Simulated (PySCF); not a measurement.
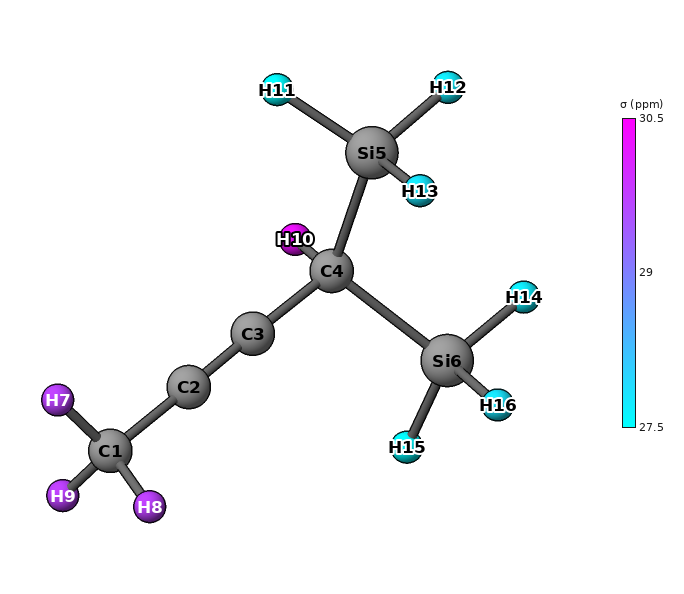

Atoms are coloured by their isotropic NMR shieldings (H only, the others grey). The computed structure is the end point of a GFN2-xTB optimisation. No frequency run is at hand to confirm it as a minimum. Properties computed with GIAO PBE0/pcSseg-1 NMR shielding, non-relativistic, gas phase (PySCF 2.14.0).

### Which H atom is the most shielded (lowest chemical shift)?

H10 (30.30 ppm).

### Which H atom is the least shielded (highest chemical shift)?

H11 (27.54 ppm).

### How wide is the range of H shifts?

2.76 ppm.

Give the isotropic NMR shieldings of the H atoms atom by atom.

| atom | σ (ppm) |
| --- | --- |
| H7 | 29.71 |
| H8 | 29.73 |
| H9 | 29.73 |
| H10 | 30.30 |
| H11 | 27.54 |
| H12 | 27.71 |
| H13 | 27.78 |
| H14 | 27.69 |
| H15 | 27.55 |
| H16 | 27.79 |

The geometry is semi-empirical. Around Si such bond lengths and angles can be off by a tenth of an ångström or more and by several degrees, and values that hang on the shape move with them.

Time and hardware: the PBE0/pcSseg-1 NMR shielding run behind this (16 atoms in its input) took 18 s of wall time on one thread (processor not recorded).
